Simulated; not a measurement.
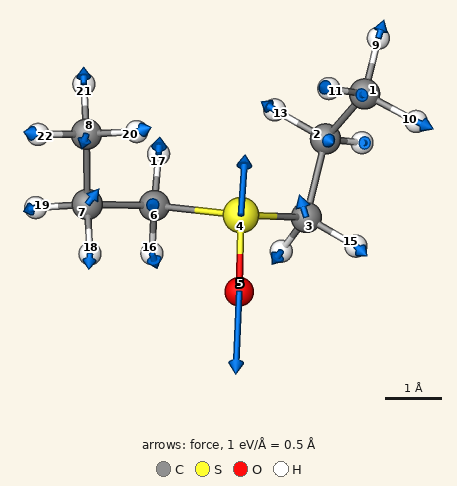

Starting geometry of C₆H₁₄OS (coarse preliminary run) with the computed forces as blue arrows. The picture is a ball-and-stick view, seen at a tilt.

The start comes from a force field.

Computed with RKS PBE-D4/def2-SVP.

The input:
```yaml
crystal:
  periodic: [false, false, false]
  atoms:
    - {symbol: C, position_ang: [-1.652670, 0.167230, 2.347650]}
    - {symbol: C, position_ang: [-0.896150, -1.051990, 1.834150]}
    - {symbol: C, position_ang: [-1.258570, -1.370990, 0.394950]}
    - {symbol: S, position_ang: [-0.813600, 0.033900, -0.739280]}
    - {symbol: O, position_ang: [-1.450590, -0.280700, -2.019590]}
    - {symbol: C, position_ang: [0.967250, -0.451960, -0.952260]}
    - {symbol: C, position_ang: [1.631240, 0.526300, -1.905780]}
    - {symbol: C, position_ang: [1.726130, 1.922240, -1.303660]}
    - {symbol: H, position_ang: [-1.386780, 0.371810, 3.382020]}
    - {symbol: H, position_ang: [-2.725360, -0.003120, 2.297010]}
    - {symbol: H, position_ang: [-1.416770, 1.043620, 1.749690]}
    - {symbol: H, position_ang: [-1.132020, -1.916530, 2.460520]}
    - {symbol: H, position_ang: [0.178510, -0.875120, 1.915730]}
    - {symbol: H, position_ang: [-0.768120, -2.273880, 0.034760]}
    - {symbol: H, position_ang: [-2.336090, -1.487880, 0.280550]}
    - {symbol: H, position_ang: [0.978590, -1.462640, -1.357460]}
    - {symbol: H, position_ang: [1.435190, -0.430810, 0.029770]}
    - {symbol: H, position_ang: [1.042140, 0.562270, -2.824940]}
    - {symbol: H, position_ang: [2.630940, 0.165030, -2.160960]}
    - {symbol: H, position_ang: [0.732430, 2.303000, -1.078500]}
    - {symbol: H, position_ang: [2.308390, 1.905300, -0.384080]}
    - {symbol: H, position_ang: [2.205900, 2.604920, -2.000310]}
basis:
  gaussian: {orbitals: def2-SVP}
hamiltonian: {xc: pbe, dispersion: d4}
relax: {f_tol: 0.03, max_steps: 200}
```

Launched with:
```bash
dft run in.yaml --threads 4 --pin off --events-out ev --progress --plain --max-ram 63488MiB --backend cuda --devices 0, --max-vram 37GiB
```

Is this structure relaxed? If not, where do the atoms go?

Answer. It isn't relaxed: the largest force vector, on O5, is 3.32 eV/Å. The final displacements have little in common with the starting forces (cosine between the two patterns 0.02). The largest move after the best rigid fit is that of H16, 0.57 Å. Largest moves by element: H 0.57 Å, C 0.34 Å, O 0.23 Å, S 0.10 Å. Some distances before and after: S4–O5 1.464 → 1.524 Å, C1–H10 1.087 → 1.110 Å, S4–C6 1.858 → 1.868 Å, C1–C2 1.524 → 1.532 Å. Bond angles that change, for instance: C2–C3–S4 111.2° → 115.6°, S4–C3–H14 108.5° → 104.9°, S4–C3–H15 104.7° → 102.0°. The energy falls by 6.12 kcal/mol in 17 geometry steps. Largest force component: 3 eV/Å at the start, 0.02 eV/Å at the end. The forces were under the threshold at step 6 (counted from 0), but the run went on from there. The run took about 12 s of wall time on a shared GPU.

Hardware used: one NVIDIA H100 GPU, with 4 threads of AMD EPYC 7R13. The host and GPU were shared with other jobs. The program was a development build.
